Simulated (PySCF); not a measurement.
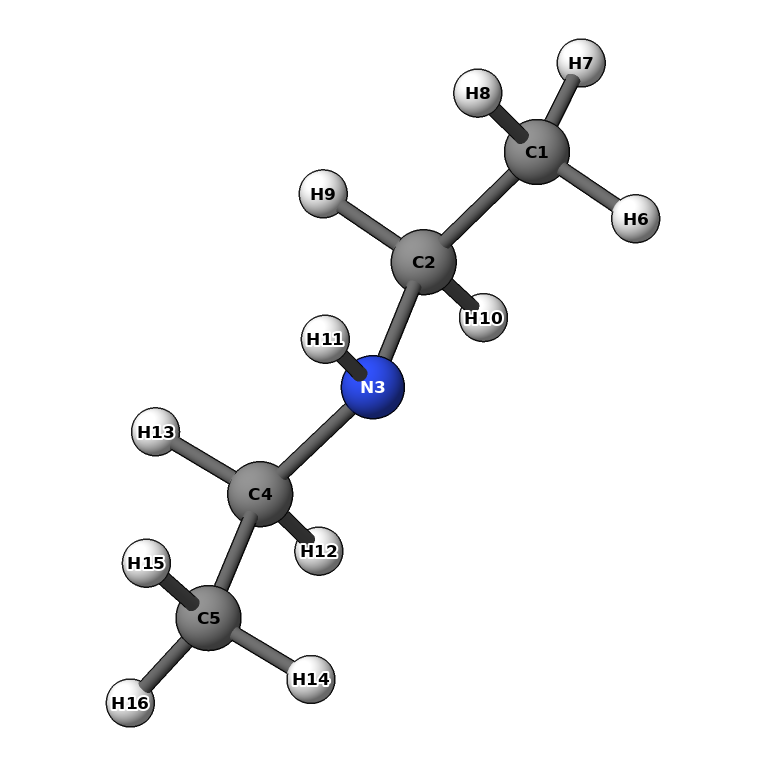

The questions are on isotropic NMR shieldings of the C atoms. Geometry: an end point of a reaction path computed with GFN2-xTB. Method: GIAO PBE0/pcSseg-1 NMR shielding, non-relativistic, gas phase (PySCF 2.14.0).

Give the isotropic NMR shieldings of the C atoms atom by atom.

| atom | σ (ppm) |
| --- | --- |
| C1 | 168.6 |
| C2 | 136.8 |
| C4 | 136.8 |
| C5 | 168.6 |

The PBE0/pcSseg-1 NMR shielding run behind this (16 atoms in its input) took 40 s on one thread (processor not recorded).
